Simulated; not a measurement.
# Abstraction of Cl: SbCl3 + GeH(CH3)2 → SbCl2 + GeH(CH3)2Cl

Species: SbCl3 (antimony trichloride) `[Cl][Sb]([Cl])[Cl]`, singlet; GeH(CH3)2, doublet; SbCl2 `[Cl][Sb][Cl]`, doublet; GeH(CH3)2Cl, singlet. A radical takes Cl: the energy is the difference in strength between the Sb–Cl bond broken and the Ge–Cl bond made.

Shapes, held fixed at every level: PBE0-D4/def2-TZVP. Programs: an electronic-structure code. The zero-point and thermal change to 298 K, harmonic and unscaled (PBE0-D4/def2-TZVP), is +3.1 kJ/mol.

```
              level                   kind  ΔH(298 K) (kJ/mol)  less CCSD(T)/def2-TZVPP
       MP2/def2-SVP    perturbation theory              -114.4                     -3.3
     MP2/def2-TZVPP    perturbation theory              -108.3                     +2.8
        HF/def2-SVP           Hartree–Fock              -126.1                    -15.0
  PBE-D4/def2-TZVPP                    GGA               -87.0                    +24.1
B3LYP-D4/def2-TZVPP          global hybrid               -95.0                    +16.1
 PBE0-D4/def2-TZVPP          global hybrid               -98.5                    +12.6
  B2PLYP/def2-TZVPP          double hybrid              -103.6                     +7.5
 CCSD(T)/def2-TZVPP  coupled cluster or CI              -111.1                      0.0
```

The highest level, CCSD(T)/def2-TZVPP, gives ΔH(298 K) = -111.1 kJ/mol; the levels span -126.1 to -87.0. The column of differences is taken from that level and isn't an error. No measured value is set beside it here. Open shells run unrestricted. For atoms past krypton def2 sets carry core potentials with scalar relativity. Relativity is left out for Ge. Outer-core shells of Ge, Sb are correlated in most correlated rows, in sets that cover them unevenly.

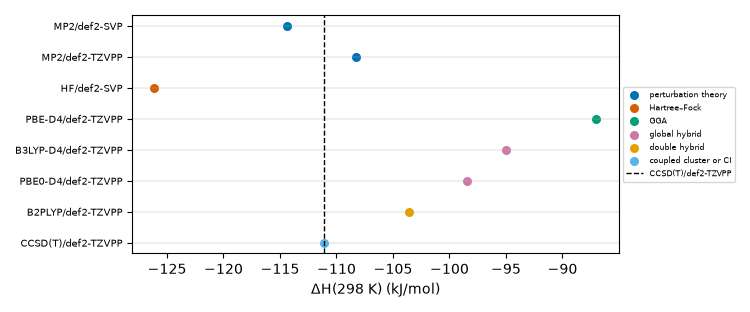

The values of the table, level by level.

Timing: 28 timed runs behind this (inputs of 3 to 11 atoms) took 2.1 s to 4.5 min of wall time each (median 5.3 s), on 2 to 4 threads of Arm Neoverse V1 or Arm Neoverse V2 (where recorded). Of these: PBE-D4/def2-TZVPP single point (4 runs), 2.1 to 3.9 s each; B3LYP-D4/def2-TZVPP single point (4 runs), 4.2 to 7 s each; CCSD(T)/def2-SVP single point (4 runs), 2.2 to 12 s each; CCSD(T)/def2-TZVPP single point (4 runs), 23 s to 4.5 min each. The times give a sense of scale, and aren't a controlled comparison. Some hosts were shared with other jobs. The program was a development build.
